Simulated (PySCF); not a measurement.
**C5H7BF2O: density, localisation and related maps**

Input file:

```
{"job": {"kind": "nmr", "xc": "PBE0", "basis": "pcSseg-1"}, "charge": 0, "multiplicity": 1}
C     -1.350513    -1.128397    -0.270976
C     -0.692563    -0.021936     0.530865
C     -0.675920     1.381212    -0.109813
C      0.790936     1.473567     0.208329
O      1.596234     2.353207     0.218886
C      0.863302    -0.005048     0.620386
B      1.732128    -0.838126    -0.395981
F      2.892416    -1.358671    -0.058322
F      1.409403    -1.024097    -1.659765
H     -2.426775    -0.971826    -0.299953
H     -0.977909    -1.148602    -1.290795
H     -1.155108    -2.095310     0.187201
H     -1.123181     0.005957     1.533452
H     -1.304874     2.151482     0.332165
H     -0.850800     1.360613    -1.184910
H      1.265623    -0.125080     1.627821
```

Run with:

```sh
OMP_NUM_THREADS=1 python probes_run.py task.json out
```

Geometry: GFN2-xTB.

These are results of PBE0/pcSseg-1, SCF density, gas phase, non-relativistic in PySCF 2.14.0, not measurements.

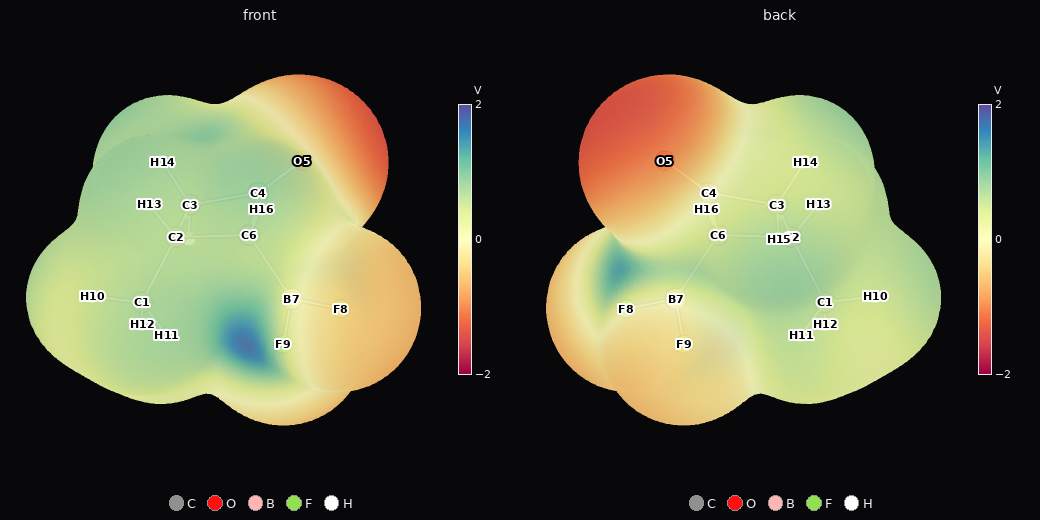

Figure 1. The electrostatic potential painted on the density surface at 0.001 e/bohr³, seen from the front and from behind; red is negative and blue positive.

> Which sites attract a positive test charge, and which a negative one?

A positive charge is drawn to the negative regions and a negative charge to the positive ones. The most negative region (about −1.4 V, or −32 kcal/mol for a unit charge) lies over O5, the most positive (about +1.6 V, or +37 kcal/mol for a unit charge) over B7. O5 is a likely acceptor of a hydrogen bond.

> How polar is the molecule by this calculation?

Its dipole moment is 3.57 D.

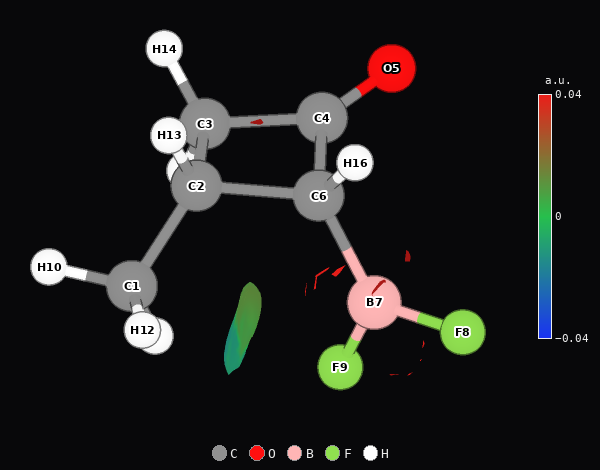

Figure 2. Non-covalent interaction (NCI) plot: the surface where the reduced density gradient is 0.6, for densities under 0.05 a.u., coloured by sign(λ₂)ρ; seen at a tilt.

> Which non-covalent interactions does the plot reveal?

Between H11 and C1 on one side and F9 and B7 on the other: a weak contact, attractive (blue-green) on one side and crowded (olive to red) on the other.

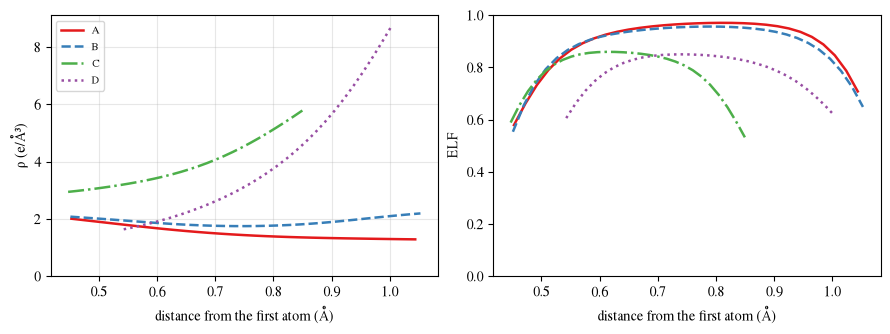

Figure 3. Total electron density and ELF along straight lines between neighbouring atoms. The curves leave out the atomic cores.

> Which curve belongs to which contact (B–F, C–B, C–C and C–O)? The first atom named is at distance zero.

Curve A: C–B (1.58 Å): ρ at the midpoint is about 1.4 e/Å³; the ELF peaks at about 1 between the atoms; localised, covalent bonding. Curve B: C–C (1.50 Å): ρ is about 1.7 e/Å³ halfway; the ELF peaks at about 0.95 between the atoms; localised, covalent bonding. Curve C: C–O (1.19 Å): ρ is about 3.4 e/Å³ halfway; the ELF peaks at about 0.85 between the atoms; a short, multiple covalent bond. Curve D: B–F (1.32 Å): ρ is about 2.3 e/Å³ halfway; the ELF peaks at about 0.85 between the atoms: a shared but strongly polarised pair.

The PBE0/pcSseg-1 NMR shielding run behind this (16 atoms in its input) needed 40 s of wall time on one thread of Arm Neoverse V1, with a peak memory of 0.84 GiB. The host was shared, so the time is rough.
